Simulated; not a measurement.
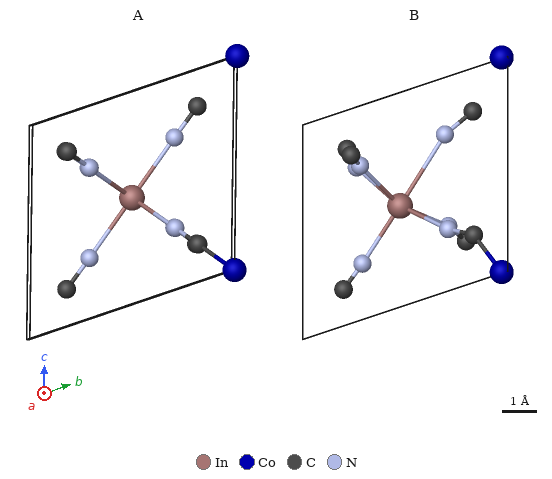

Two geometries of solid InCoC$_{6}$N$_{6}$ (a generated structure, set up in P1) (coarse preliminary run), drawn at one scale. One is the start of a relaxation, the other its converged end. A ball-and-stick model of the cell of the calculation, reduced to other axes, seen along the a axis. Lengths and directions refer to the drawn axes.

The calculation used DFT PBE, scalar-relativistic, plane waves, PAW. Settings: plane-wave cutoff 420 eV; k-point mesh 2 × 2 × 2; occupations gaussian; smearing width 0.1 eV; no spin polarisation; cell and atoms relaxed; force threshold 0.025 eV/Å; at most 60 steps.

Which geometry has the lower energy?

Answer. Structure A is the relaxed one. The largest move relative to the cell is that of a C atom, 0.40 Å roughly along [0 −2 1]. By element the largest moves are C 0.40 Å, Co 0.38 Å, In 0.34 Å, N 0.31 Å. The drawn cell changes as follows: a 7.254 → 7.384 Å (+1.8 %), b 7.350 → 7.413 Å (+0.9 %), c 7.379 → 7.398 Å (+0.3 %), α 61.9° → 60.6°, β 61.0° → 60.5°, γ 62.2° → 60.6°; the volume changes by +0.4 %. Near-neighbour distances that change, for instance: C–Co 2.400 → 1.872 Å, C–N 0.733 → 1.164 Å, C–Co 2.297 → 1.872 Å, In–N 2.618 → 2.216 Å. Bond angles that change, for instance: Co–C–N 136.2° → 179.3°, Co–C–N 147.6° → 179.5°, In–N–C 150.1° → 179.4°. Within 0.06 Å the space group is P1 at the start and R-3m at the end; at a tighter tolerance small leftover displacements or strains of the cell lower it. Over 5 accepted moves (6 points after the start) the energy falls by 39.622 eV per cell of the calculation. Largest force component: 200 eV/Å at the start, 0.022 eV/Å at the end. Pressure: 43.38 GPa at the start and −0.04 GPa at the end. The SCF was repeated once at an unchanged geometry on a basis and grid sized afresh for the cell, which shifted the energy by 5.0 meV per cell of the calculation at most. The run took 95 s on 1 thread of Intel(R) Xeon(R) Platinum 8488C (Sapphire Rapids), with other jobs on the host, peak memory 0.63 GiB.

Limits of the set-up: an element that often carries a moment was run without spin polarisation.
